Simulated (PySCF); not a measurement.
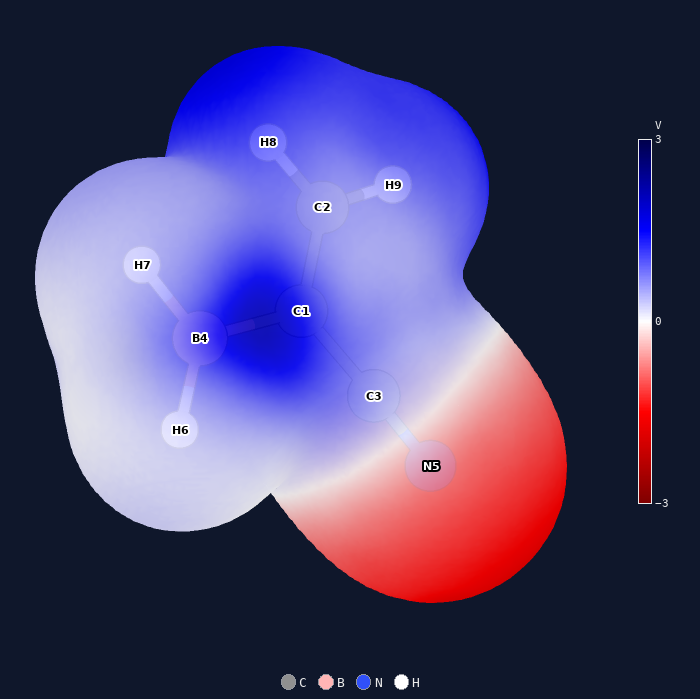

C$_{3}$H$_{4}$BN. The molecular electrostatic potential painted on the density surface at 0.002 e/bohr³, seen at a tilt; the colour scale runs from red (negative) to blue (positive).

Geometry: B3LYP/def2-SVP.

Theory: PySCF 2.14.0, Gaussian-basis quantum chemistry of an isolated molecule with PySCF, energy and nuclear gradient, functional PBE0.

Input

```
from pyscf import gto, dft

mol = gto.M(
    atom='input.xyz',
    max_memory=3720,
    verbose=3,
    basis='def2-tzvpd',
)

calc0 = dft.RKS(mol)
calc0.xc = 'pbe0'
calc0 = calc0.density_fit(auxbasis='def2-universal-jkfit')
calc0.max_cycle = 100
calc0.grids.level = 3
calc0.conv_tol = 1e-09
calc0.kernel()
if not calc0.converged:
    calc0 = calc0.newton().run(calc0.mo_coeff, calc0.mo_occ)

e_tot = calc0.e_tot
print('E(%s) = %.9f' % ('PBE0', e_tot))
grad = calc0.nuc_grad_method().kernel()
calc0.analyze()
```

Run with:

```sh
OMP_NUM_THREADS=2 python calc.py
```

**Which sites attract a positive test charge, and which a negative one?**

A positive charge is drawn to the negative regions and a negative charge to the positive ones. The most negative region (about −1.8 V) lies over N5, the most positive (about +2.0 V) over B4. N5 is a likely acceptor of a hydrogen bond.

**What dipole moment does the calculation give?**

Its dipole moment is 4.13 D.

Time and hardware: the PySCF run behind this (9 atoms in its input) took 27 s of wall time on 2 threads of Arm Neoverse V1. The host was shared with other jobs, which can slow a run.
